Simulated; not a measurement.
## CuF (model cell, started as CsCl type): following an unstable mode

Which phase does CuF (model cell, started as CsCl type) fall into along its unstable mode, and how much energy does it gain?

Calculated with an electronic-structure code; DFT r2SCAN, scalar-relativistic, plane waves, PAW.

The structure was built from a prototype and need not be the compound's stable phase.

**1. Starting point**

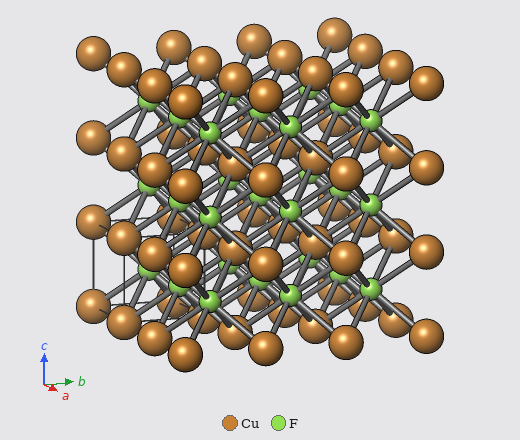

The cell as given, slightly off an axis (copper orange, fluorine green). 3×3×3 cells are drawn. Some periodic images of atoms are drawn too.

**2. Response at finite wavevector**

The cell comes from relaxations at this level that are not shown. Stability and thermal properties need the whole zone. Linear response on a 4×4×4 q mesh gives force constants as far as a supercell of that size would.

input.yaml

```yaml
crystal:
  lattice:
    - [2.7384665451, 0.0, 0.0]
    - [0.0, 2.7384665451, 0.0]
    - [0.0, 0.0, 2.7384665451]
  atoms:
    - { symbol: Cu, position: [0.0, 0.0, 0.0] }
    - { symbol: F, position: [0.5, 0.5, 0.5] }
kpoints:
  mp_grid: { grid: [16, 16, 16] }
hamiltonian:
  xc: r2scan
scf:
  occupations: { method: methfessel_paxton, width: 0.15 }
output:
  eigenvalues: true
phonons:
  method: dfpt
  qmesh: [4, 4, 4]
  temperatures: { t_max: 1000, t_step: 50 }
  qpath:
    path:
      - [[0.0, 0.0, 0.0], [0.0, 0.5, 0.0], [0.5, 0.5, 0.0], [0.0, 0.0, 0.0], [0.5, 0.5, 0.5], [0.0, 0.5, 0.0]]
      - [[0.5, 0.5, 0.5], [0.5, 0.5, 0.0]]
    npoints: 10
```

Run with:

```console
$ dft run input.yaml --threads 4 --pin off --max-ram 7168MiB --backend cpu --events-out ev --progress --plain --runs-dir out
```

Numbers of over 12 decimals in the logs are rounded to 6 here.

The program printed:

```text
Engine: dft, aarch64-unknown-linux-gnu
Pseudopotentials: kind: paw
Pseudopotential: Cu, paw, valence charge 19, recommended cutoff 500 eV (meta_gga), Cu.paw
Pseudopotential: F, paw, valence charge 7, recommended cutoff 500 eV (meta_gga), F.paw
Functional definition: r2SCAN
  parameter k0 = 0.174
  parameter k1 = 0.065
  parameter a1 = 4.9479
  exchange = r2scan_x(k0 = k0, k1 = k1, a1 = a1)
  correlation = r2scan_c
Crystal: 2 atoms, lattice volume = 20.536 Å³
Basis set: ecut = 500 eV, 485 PW (Γ), exchange–correlation on 200×200×200 points (1000 copies of the dense FFT grid, shifted against one another)
Bands: 17, of which v1, the nominal top of the filled ones, is band 13 counted from 1 (12 counted from 0)
Symmetry: 48 space group operations
k-points: 405 of 4096 (irreducible under 8 space group operations, time reversal used)
Non-local potential: Cu, projectors of the file, l = 0: 3, l = 1: 2, l = 2: 3, l = 3: 1
Non-local potential: F, projectors of the file, l = 0: 2, l = 1: 2, l = 2: 1
PAW form: soft (Blöchl's): semilocal exchange-correlation on the pseudo side does not see the compensation charge
PAW frozen core: Cu, regenerated for the run's functional (the file was generated under x = pbe(κ = 0.804, μ = 0.219515), c = pbe(β = 0.066725))
PAW frozen core: F, regenerated for the run's functional (the file was generated under x = pbe(κ = 0.804, μ = 0.219515), c = pbe(β = 0.066725))
PAW one-centre angular grid: Cu, 590 points (default); XC on 160 Gauss nodes
PAW one-centre angular grid: F, 302 points (default); XC on 160 Gauss nodes
Initial density: superposition of atomic densities (neutral atoms: chi_scale 0, normalization atom), corrected by the library's trained network
Initial wavefunctions: pseudopotential atomic-orbital guess
Functional: x = r2scan, c = r2scan; τ floored in thin density (d = 2e-4 eV/Å³)
SCF iter   1: F=—  HF=-7439.911284 eV  |F-HF|=—  |Δ(HF+E_count)|=         —  Δρ=4.43e-2  dr2=2.22e-1  dr2_τ=1.90e-2  ethr=1.77e-3  ⟨swp⟩=4.4  Hψ=28337  notcnv=0
preconditioner: auto → none  [metal: Δε(μ)=0.004 eV  Ē_g=15.964 eV  σ=0.150 eV  W_gap=0.02  n_scr=6 (ndim 8)  ℏωp=34.8 eV  f_vac=0.000  D(μ)=1.45/eV (n_scr^D=18)  sad-step TF]
SCF iter   2: F=—  HF=-7439.898007 eV  |F-HF|=—  |Δ(HF+E_count)|=   1.33e-2  S|Δr|=    0.00e0  Δρ=1.24e-2  dr2=1.58e-2  dr2_τ=3.40e-3  ethr=8.55e-4  ⟨swp⟩=2.0  Hψ=13769  notcnv=0
SCF iter   3: F=—  HF=-7439.884816 eV  |F-HF|=—  |Δ(HF+E_count)|=   1.32e-2  S|Δr|=    0.00e0  Δρ=1.11e-2  dr2=1.50e-2  dr2_τ=5.33e-4  ethr=6.07e-5  ⟨swp⟩=2.0  Hψ=13692  notcnv=0
SCF iter   4: F=—  HF=-7439.882733 eV  |F-HF|=—  |Δ(HF+E_count)|=   2.08e-3  S|Δr|=    0.00e0  Δρ=4.89e-3  dr2=3.82e-3  dr2_τ=2.83e-4  ethr=5.78e-5  ⟨swp⟩=1.0  Hψ=10128  notcnv=0
SCF iter   5: F=—  HF=-7439.881703 eV  |F-HF|=—  |Δ(HF+E_count)|=   1.03e-3  S|Δr|=    0.00e0  Δρ=1.28e-3  dr2=2.23e-4  dr2_τ=7.72e-6  ethr=1.47e-5  ⟨swp⟩=2.0  Hψ=7928  notcnv=0
SCF iter   6: F=—  HF=-7439.881812 eV  |F-HF|=—  |Δ(HF+E_count)|=   1.08e-4  S|Δr|=    0.00e0  Δρ=3.66e-4  dr2=2.15e-5  dr2_τ=7.78e-7  ethr=8.56e-7  ⟨swp⟩=2.0  Hψ=8969  notcnv=0
SCF iter   7: F=—  HF=-7439.881808 eV  |F-HF|=—  |Δ(HF+E_count)|=   4.11e-6  S|Δr|=    0.00e0  Δρ=5.33e-5  dr2=3.49e-7  dr2_τ=8.09e-9  ethr=8.29e-8  ⟨swp⟩=2.4  Hψ=9577  notcnv=0
SCF iter   8: F=—  HF=-7439.881804 eV  |F-HF|=—  |Δ(HF+E_count)|=   3.56e-6  S|Δr|=    0.00e0  Δρ=4.13e-6  dr2=2.07e-9  dr2_τ=1.85e-10  ethr=1.34e-9  ⟨swp⟩=2.3  Hψ=8465  notcnv=0
SCF iter   9: F=—  HF=-7439.881804 eV  |F-HF|=—  |Δ(HF+E_count)|=  6.01e-10  S|Δr|=    0.00e0  Δρ=5.05e-7  dr2=3.60e-11  dr2_τ=2.91e-12  ethr=7.97e-12  ⟨swp⟩=2.0  Hψ=10181  notcnv=0
SCF iter  10: F=-7439.881804 eV  HF=-7439.881804 eV  |F-HF|=1.82e-12  |Δ(HF+E_count)|=  1.00e-11  S|Δr|=    0.00e0  Δρ=2.94e-8  dr2=7.84e-14  dr2_τ=2.90e-15  ethr=1.00e-12  ⟨swp⟩=5.0  Hψ=28011  notcnv=0
SCF 1 converged in 10 iterations: F = -7439.881804 eV  dr2 = 7.84e-14
  greatest PAW one-centre occupation: 1.001 electrons in one spin orbital (limit 2), on the Cu atom at site 0 (counted from 0), in its partial waves of l = 1
Basis set: ecut = 500 eV, 485 PW (Γ), exchange–correlation on 80×80×80 points (64 copies of the dense FFT grid, shifted against one another)
k-points: 165 of 4096
Initial density: read from a saved state, or passed on in memory by an earlier SCF of this step, an earlier step, the calling program or the single point that the run made first
iter 1 solved again at ethr=4.31e-10 eV; its pass at ethr=3.10e-3 eV (dr2=1.12e-7 eV) is discarded
SCF iter   1: F=—  HF=-7439.881798 eV  |F-HF|=—  |Δ(HF+E_count)|=         —  Δρ=5.58e-7  dr2=3.20e-11  dr2_τ=3.06e-12  ethr=4.31e-10  ⟨swp⟩=4.1  Hψ=21824  notcnv=0
preconditioner: auto → none  [metal: Δε(μ)=0.004 eV  Ē_g=15.734 eV  σ=0.150 eV  W_gap=0.02  n_scr=6 (ndim 8)  ℏωp=34.8 eV  f_vac=0.000  D(μ)=1.22/eV (n_scr^D=18)]
SCF iter   2: F=—  HF=-7439.881798 eV  |F-HF|=—  |Δ(HF+E_count)|=  1.09e-11  S|Δr|=    0.00e0  Δρ=3.95e-7  dr2=1.12e-11  dr2_τ=1.54e-12  ethr=1.00e-12  ⟨swp⟩=2.4  Hψ=4774  notcnv=0
SCF iter   3: F=-7439.881798 eV  HF=-7439.881798 eV  |F-HF|=1.82e-12  |Δ(HF+E_count)|=    0.00e0  S|Δr|=    0.00e0  Δρ=2.20e-7  dr2=3.82e-12  dr2_τ=6.22e-13  ethr=1.00e-12  ⟨swp⟩=4.1  Hψ=8401  notcnv=0
SCF 2 converged in 3 iterations: F = -7439.881798 eV  dr2 = 3.82e-12
phonons: the bands overlap, so this run is a metal and interpolates without the dipole-dipole term. If the crystal is really an insulator or semiconductor, its LO-TO splitting is missing
DFPT response loops at Γ: preconditioner auto → Kerker (q_TF=auto, 2.838 Å⁻¹) (partly filled bands, converged f_vac=0.000); β = 1.00, the filter's whole step (`scf.mixing.beta` (0.50) is not read by the response loops under this deck's `scf.mixing.preconditioner`; to damp them name `kerker` or `kerker_dos`, under which they read `scf.mixing.beta`, and type it under 1.00, their step now; both keys bind the ground state too); Broyden in place of MSR1
NSCF: frozen V_eff on 165 k-points
NSCF: frozen V_eff on 2592 k-points
DFPT response loops at q = (0, 0, 0.25) (fractional): mixed as the last ones told, above
NSCF: frozen V_eff on 1458 k-points
DFPT response loops at q = (0, 0, -0.5) (fractional): mixed as the last ones told, above
NSCF: frozen V_eff on 4608 k-points
DFPT response loops at q = (0, 0.25, 0.25) (fractional): mixed as the last ones told, above
NSCF: frozen V_eff on 2592 k-points
DFPT response loops at q = (0, 0.25, -0.5) (fractional): mixed as the last ones told, above
NSCF: frozen V_eff on 1458 k-points
DFPT response loops at q = (0, -0.5, -0.5) (fractional): mixed as the last ones told, above
NSCF: frozen V_eff on 4352 k-points
DFPT response loops at q = (0.25, 0.25, 0.25) (fractional): mixed as the last ones told, above
NSCF: frozen V_eff on 4608 k-points
DFPT response loops at q = (0.25, 0.25, -0.5) (fractional): mixed as the last ones told, above
NSCF: frozen V_eff on 2592 k-points
DFPT response loops at q = (0.25, -0.5, -0.5) (fractional): mixed as the last ones told, above
NSCF: frozen V_eff on 810 k-points
DFPT response loops at q = (-0.5, -0.5, -0.5) (fractional): mixed as the last ones told, above
SCF converged after 10 iterations
Stability not checked: this state was not tested for a lower state beside it, because cold or Methfessel-Paxton smearing, or corrected tetrahedra, fill the levels in a way that the test cannot read (fill_not_monotonic; see scf.lower_state_search)
Free energy (F): -7439.881804 eV
Harris-Foulkes:  -7439.881804 eV  (|F-HF|=1.82e-12)
Internal energy: -7439.889775 eV  (E = F + TS)
E sigma→0 (E₀):  -7439.883797 eV
Entropy (-TS):   0.007971 eV (3.986 meV/atom)
Fermi energy:    11.313483 eV
--- Per-component energies (eV) ---
  E_band       = -448.881329
  E_kinetic    = 508.631187
  E_local      = -4888.891215  (includes V_loc(G=0)·N_el)
  E_nonlocal   = 494.050609
  E_hartree    = 2128.662921
  E_xc         = -159.461554
  E_vxc        = -234.391364  (∫ρ·V_xc dr)
  E_paw        = -1903.252487  (= ΣΔE_a)
  E_vpaw       = -601.879709  (= ΣTr[D̂ρ^β])
  E_aug_tail   = 0.001052  (compensation charges beyond the density's cutoff)
  E_vtau       = 16.272249  (kinetic-family band-sum trace: ∫τ·v_τ [+ j·A + Jᵃ·Aᵃ] dr)
  E_ewald      = -3619.297789
  E_core_change = -0.332500  (= ΣΔE_core)
  E_smearing   = 0.007971  (= −TS)
  E_closure    = 0.000000  (closes the sum)
  Σ components = -7439.881804   (vs F -7439.881804, Δ=0.00e0)
--- Band table (eV; the first three rows and the last of 405) ---
  k-point 0: bands = [... 9 lower, 9.4328, 9.8326, 10.9233, 10.9233, 10.9233, 27.3430, 27.3430, 29.2500]
  k-point 1: bands = [... 9 lower, 9.4954, 10.0547, 10.9252, 10.9290, 10.9290, 26.5267, 27.3853, 29.2457]
  k-point 2: bands = [... 9 lower, 9.6572, 10.6107, 10.9307, 10.9459, 10.9459, 25.1295, 27.5128, 29.2286]
  k-point 404: bands = [... 9 lower, 11.2234, 11.2234, 11.3417, 11.3417, 18.7992, 18.7992, 18.7992, 23.4865]
--- Phonons (Γ-DFPT): 2 representative perturbations + reference, on 405 of 4096 k-points (Σ response iterations 14) ---
  k mesh reduced under 8 symmetry operations, with k and −k counted as one. Each operation leaves every solved perturbation unchanged. A smaller set is not considered because the functional reads the kinetic-energy density
  ASR residual: 2.499e-5 → 0.000e0 eV/Å²; symmetrization residual: 1.694e-6 eV/Å²
  ASR residual per site (eV/Å²): 2.50e-5 1.60e-5
  Γ frequencies (cm⁻¹): 0.00 0.00 0.00 69.33 69.33 69.33
--- Phonons (arbitrary-q DFPT): 10 irreducible q on the 4×4×4 mesh ---
  q = [0.0000, 0.0000, 0.0000] (star 1, of the zone-centre solve; hermiticity 1.31e-5, symmetrization 6.74e-12): -0.00 -0.00 0.00 69.33 69.33 69.33
  q = [0.0000, 0.0000, 0.2500] (star 6, 4 solved perturbations in 4032 linear systems a pass and spin channel, the states on 1296 of 4096 k-point pairs; hermiticity 3.47e-6, symmetrization 8.00e-13): -86.16 -86.16 27.28 27.28 121.60 217.35
  q = [0.0000, 0.0000, -0.5000] (star 3, 4 solved perturbations in 2268 linear systems a pass and spin channel, the states on 729 of 4096 k-point pairs; hermiticity 1.86e-13, symmetrization 6.91e-12): -134.43 -134.43 -19.48 -19.48 167.48 272.59
  q = [0.0000, 0.2500, 0.2500] (star 12, 4 solved perturbations in 7056 linear systems a pass and spin channel, the states on 2304 of 4096 k-point pairs; hermiticity 7.46e-6, symmetrization 4.44e-12): -106.11 -21.88 58.47 124.34 183.39 197.85
  q = [0.0000, 0.2500, -0.5000] (star 12, 6 solved perturbations on 1296 of 4096 k-point pairs; hermiticity 1.47e-6, symmetrization 1.09e-13): -121.95 -40.51 73.47 121.47 167.14 267.04
  q = [0.0000, -0.5000, -0.5000] (star 3, 4 solved perturbations in 2268 linear systems a pass and spin channel, the states on 729 of 4096 k-point pairs; hermiticity 4.98e-7, symmetrization 2.39e-13): -108.07 -53.17 83.56 83.56 249.39 249.39
  q = [0.2500, 0.2500, 0.2500] (star 8, 2 solved perturbations on 2176 of 4096 k-point pairs; hermiticity 1.62e-5, symmetrization 7.47e-12): 44.54 44.54 119.02 133.90 133.90 215.02
  q = [0.2500, 0.2500, -0.5000] (star 12, 4 solved perturbations in 7056 linear systems a pass and spin channel, the states on 2304 of 4096 k-point pairs; hermiticity 3.17e-6, symmetrization 3.34e-12): 9.38 62.45 65.33 97.34 171.21 240.31
  q = [0.2500, -0.5000, -0.5000] (star 6, 4 solved perturbations in 4032 linear systems a pass and spin channel, the states on 1296 of 4096 k-point pairs; hermiticity 7.53e-6, symmetrization 4.66e-12): 49.86 55.41 78.22 78.22 200.75 200.75
  q = [-0.5000, -0.5000, -0.5000] (star 1, 2 solved perturbations on 405 of 4096 k-point pairs; hermiticity 2.09e-12, symmetrization 4.04e-11): 90.72 90.72 90.72 130.88 130.88 130.88
  sum rule: each row above includes the acoustic sum rule's correction from the zone centre's row sums; it moved no ω² by more than (0.48 cm⁻¹)²
  mesh force constants: q→R imaginary residual 4.10e-18; ASR residual 2.499e-5 → 0.000e0 eV/Å²; symmetrization residual 1.554e-15 eV/Å²
  interpolated dispersion: 62 rows × 6 modes
  density of states and harmonic sums: on the 24×24×24 q-mesh, interpolated from the force constants of a 4×4×4 supercell (no non-analytic term)
  largest difference from the sums on the solved wave vectors: F 1.01e-2 eV, S 1.35e-5 and C_V 3.41e-6 eV/K
  zero-point energy: 0.036466 eV/cell   skipped modes (ω ≤ 0): 599, of them read as no rigid motion or as one in doubt: 596 (1.305e0 modes/cell left out, lowest -134.43 cm⁻¹)   left out of the sums: 2.18e-1 of the cell's modes: C_V's classical limit lies that fraction below 3 k_B per atom; for a crystal, a wire or a layer, F and S can be off by more, and a phonons.interpolated_qmesh denser along its periods is the remedy for the sampling
```

Wall time 26 min (4 threads of Arm Neoverse V1, shared host); peak memory 4.1 GiB; 1.7 h of CPU time.

In the SCF lines HF is the Harris–Foulkes energy and dr2 the Hartree energy of the density residual, in eV; the loop may stop once dr2 is under the threshold and the program's other checks hold. Hψ counts applications of the Hamiltonian.

Numbers from this step:

```
volume per atom                                         : 10.27 Å³
gap on the k-mesh                                       : 0 eV
sum-rule residual before enforcement                    : 2.50e-5 eV/Å²
lowest frequency on the path                            : -134.4 cm⁻¹
point group                                             : m-3m
highest frequency on the path or at a solved wavevector : 272.6 cm⁻¹
highest optical mode at the zone centre (no LO-TO term) : 69.33 cm⁻¹
lowest optical zone-centre mode                         : 69.33 cm⁻¹
lowest mode on the q mesh (acoustic modes at Γ apart)   : -134.4 cm⁻¹
```

Frequencies (cm⁻¹) solved at each irreducible wavevector; negative means imaginary. Frequencies by wavevector, by row:

```csv
q in reciprocal lattice units,star,mode 1,mode 2,mode 3,mode 4,mode 5,mode 6
0 0 0,1,0,0,0,69.3,69.3,69.3
0 0 0.25,6,-86.2,-86.2,27.3,27.3,121.6,217.3
0 0 -0.5,3,-134.4,-134.4,-19.5,-19.5,167.5,272.6
0 0.25 0.25,12,-106.1,-21.9,58.5,124.3,183.4,197.8
0 0.25 -0.5,12,-122,-40.5,73.5,121.5,167.1,267
0 -0.5 -0.5,3,-108.1,-53.2,83.6,83.6,249.4,249.4
0.25 0.25 0.25,8,44.5,44.5,119,133.9,133.9,215
0.25 0.25 -0.5,12,9.4,62.5,65.3,97.3,171.2,240.3
0.25 -0.5 -0.5,6,49.9,55.4,78.2,78.2,200.8,200.8
-0.5 -0.5 -0.5,1,90.7,90.7,90.7,130.9,130.9,130.9
```

Interpolated from a 4×4×4 q mesh. Phonon branches along the path, in cm⁻¹:

```csv
point,branch 1,branch 2,branch 3,branch 4,branch 5,branch 6
Γ,0,0,0,69,69,69
X,-134,-134,-20,-20,168,273
M,-108,-53,84,84,249,249
Γ,0,0,0,69,69,69
R,91,91,91,131,131,131
X,-134,-134,-20,-20,168,273
jump to R,91,91,91,131,131,131
M,-108,-53,84,84,249,249
```

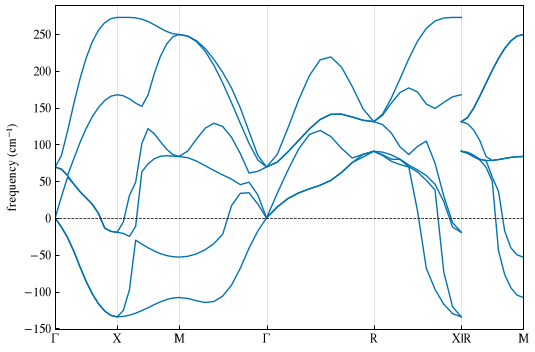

Phonon branches along the path.

Symmetry leaves 10 wavevectors to solve. The lowest mode among them, the acoustic zeros apart, lies at q = (0, 0, -0.5) and is imaginary, 134.4i cm⁻¹, so the energy falls along it.

**3. The mode frozen in, largest atomic shift 0 Å**

The mode followed lies at q = (0, 0, -0.5) with frequency 134.4i cm⁻¹ and is 2-fold degenerate, the softest among the wavevectors solved. At small amplitude the distorted cell has space group no. 63 by a symmetry search on the positions. The undistorted cell that holds it gives the zero of energy on the same k mesh.

System of this step: CuF (model cell, started as CsCl type). It takes space group Pm-3m (No. 221, cubic). The conventional cell has a = 2.738 Å, b = 2.738 Å, c = 2.738 Å, α = 90.00°, β = 90.00°, γ = 90.00°. Nearest to Cu lie 8 F at 2.37 Å. F has 8 Cu at 2.37 Å nearest. Farther neighbours and most contacts between anions are not listed.

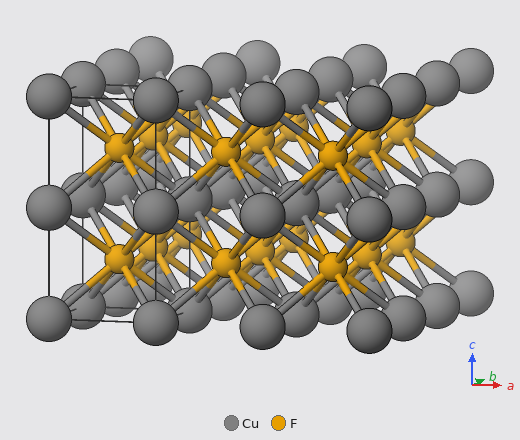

The cell of this step (copper grey, fluorine orange). 3×3×1 cells are drawn. Some periodic images of atoms are drawn too.

input.yaml

```yaml
crystal:
  lattice:
    - [2.7384665451, 0.0, 0.0]
    - [0.0, 2.7384665451, 0.0]
    - [0.0, 0.0, 5.4769330902]
  atoms:
    - { symbol: Cu, position: [0.0, 0.0, 0.0] }
    - { symbol: Cu, position: [0.0, 0.0, 0.5] }
    - { symbol: F, position: [0.5, 0.5, 0.25] }
    - { symbol: F, position: [0.5, 0.5, 0.75] }
kpoints:
  mp_grid: { grid: [14, 14, 8] }
hamiltonian:
  xc: r2scan
scf:
  occupations: { method: methfessel_paxton, width: 0.15 }
output:
  forces: true
  stress: true
  eigenvalues: true
```

The program printed:

```text
[...]
Crystal: 4 atoms, lattice volume = 41.073 Å³
Basis set: ecut = 500 eV, 983 PW (Γ), exchange–correlation on 80×80×160 points (64 copies of the dense FFT grid, shifted against one another)
Bands: 32, of which v1, the nominal top of the filled ones, is band 26 counted from 1 (25 counted from 0)
Symmetry: 32 space group operations
[...]
k-points: 180 of 1568
[...]
k-point 0: bands = [... 22 lower, 10.9207, 10.9209, 10.9717, 11.0958, 11.0958, 16.0776, 16.6265, 27.3425, ... 2 higher]
  k-point 1: bands = [... 22 lower, 10.9265, 10.9265, 10.9698, 11.0882, 11.0882, 15.1120, 17.6971, 26.5262, ... 2 higher]
  k-point 2: bands = [... 22 lower, 10.9434, 10.9434, 10.9642, 11.0671, 11.0671, 14.0275, 19.0894, 25.1289, ... 2 higher]
  k-point 179: bands = [... 22 lower, 10.8327, 10.8327, 11.3266, 11.3266, 17.3538, 17.3538, 19.7431, 19.7431, ... 2 higher]
[key lines of the parts left out:]
SCF converged after 8 iterations
Free energy (F): -14879.763230 eV
Fermi energy:    11.310672 eV
P = ⅓ Tr σ = 0.0111 GPa (0.111 kbar)
```

Run time: 6.1 s. Hardware: 4 threads; peak memory 0.55 GiB.

Numbers from this step:

| Item | Value |
| --- | --- |
| pressure | 0.01107 GPa |
| energy from the undistorted cell | 0 meV/atom |

The run ends at a pressure of 0.01 GPa.

**4. The mode frozen in, largest atomic shift 0.6 Å**

The atoms are moved along the unstable eigenvector, the largest shift by 0.6 Å, with the cell fixed.

input.yaml, the sections that differ from step 3:

```yaml
crystal:
  lattice:
    - [2.7384665451, 0.0, 0.0]
    - [0.0, 2.7384665451, 0.0]
    - [0.0, 0.0, 5.4769330902]
  atoms:
    - { symbol: Cu, position: [0.0, 0.0, 0.0] }
    - { symbol: Cu, position: [0.0, 0.0, 0.5] }
    - { symbol: F, position: [0.654927607, 0.345072393, 0.25] }
    - { symbol: F, position: [0.345072393, 0.654927607, 0.75] }
# kpoints, hamiltonian, scf, output: as in step 3
```

The program printed:

```text
[...]
Crystal: 4 atoms, lattice volume = 41.073 Å³
Basis set: ecut = 500 eV, 983 PW (Γ), exchange–correlation on 80×80×160 points (64 copies of the dense FFT grid, shifted against one another)
Bands: 32, of which v1, the nominal top of the filled ones, is band 26 counted from 1 (25 counted from 0)
Symmetry: 8 space group operations
[...]
k-points: 285 of 1568
[...]
k-point 0: bands = [... 22 lower, 10.7673, 10.7990, 10.8426, 11.1857, 12.5959, 16.1359, 17.3329, 25.0113, ... 1 higher]
  k-point 1: bands = [... 22 lower, 10.7707, 10.7814, 10.8388, 11.1088, 12.6433, 15.6587, 17.9126, 25.0961, ... 1 higher]
  k-point 2: bands = [... 22 lower, 10.7326, 10.7799, 10.8227, 10.9052, 12.8054, 14.9260, 18.9471, 24.4204, ... 1 higher]
  k-point 284: bands = [... 22 lower, 11.1765, 11.1765, 11.6415, 11.6415, 17.6738, 17.6738, 19.7174, 19.7174, ... 1 higher]
[key lines of the parts left out:]
SCF converged after 7 iterations
Free energy (F): -14880.096146 eV
Fermi energy:    12.282396 eV
P = ⅓ Tr σ = 13.7368 GPa (137.368 kbar)
```

Elapsed: 8.8 s, on 4 threads; peak memory 0.65 GiB; 34 s of CPU time.

This step gave:

```
pressure                         : 13.74 GPa
gap on the k-mesh                : 0.6239 eV
energy from the undistorted cell : -82.24 meV/atom
```

The energy, extrapolated to zero smearing, is -82.24 meV/atom against the undistorted cell.

The run ends at a pressure of 13.74 GPa, with forces up to 0.10 eV/Å.

(Continued in part 2 of 3.)

[Logs are printed without paths, hosts, clocks, repeated set-up lines and the standing remarks that a program may print on its own settings, such as how far it seeks lower states.]

[Hosts, paths, dates, database ids (printed as entryN), source tags and the programs' standing remarks are cut or masked in the printed files.]
